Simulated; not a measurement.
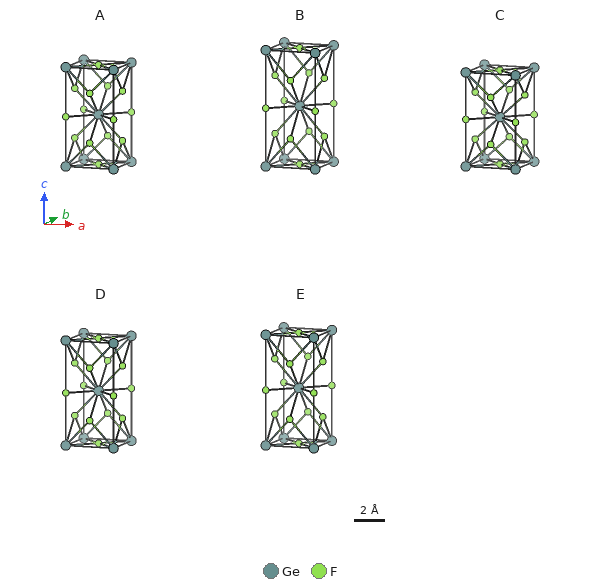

5 geometries from one relaxation of crystalline GeF3 (built on the TiAl3 (D0_22)_139 type) (coarse preliminary run), in shuffled order. The picture is a ball-and-stick view of the conventional cell (2 times the calculation's cell), seen slightly off an axis. Lengths and directions refer to the drawn axes.

Case: TiAl3 (D0_22) type (I4/mmm, No. 139).

Computed with DFT PBE, scalar-relativistic, plane waves, PAW. Settings: plane-wave cutoff 420 eV; k-point mesh 6 × 6 × 6; occupations gaussian; smearing width 0.1 eV; no spin polarisation; cell and atoms relaxed; force threshold 0.04 eV/Å; at most 70 steps.

> Order the frames from highest to lowest energy.

B, E, D, A, C. They are steps 0, 1, 2, 3, 8, at +159 meV per atom, +94.5 meV per atom, +46.5 meV per atom, +12.9 meV per atom relative to the last. No atom moves by more than 0.005 Å relative to the cell. The volume changes by −17.9 %, with a = b 3.546 → 3.574 Å (+0.8 %), c 7.920 → 6.399 Å (−19.2 %). Some distances before and after: F–Ge 2.658 → 2.398 Å, F–Ge 2.507 → 2.527 Å. The space group stays I4/mmm (No. 139). After 6 accepted moves (8 points after the start) the energy has fallen by 159 meV per atom. All forces vanish by symmetry, so only the cell relaxes. Pressure: −8.58 GPa at the start and −0.01 GPa at the end. At 2 points the geometry stayed and the basis and grid were re-selected for the new cell (energy shift of 2.3 meV per atom at most each time).

Limits of the set-up: an odd number of electrons was run without spin polarisation, which fails if the electron would localise.

The PBE cell relaxation behind this (4 atoms in its input) took 20 s of wall time on one thread of Arm Neoverse V1, with a peak memory of 0.34 GiB. The command was `dft run input.yaml --threads 1 --pin off --max-ram 2560MiB --backend cpu --events-out ev --progress --plain --runs-dir out`. The host was shared, and the program was a development build.
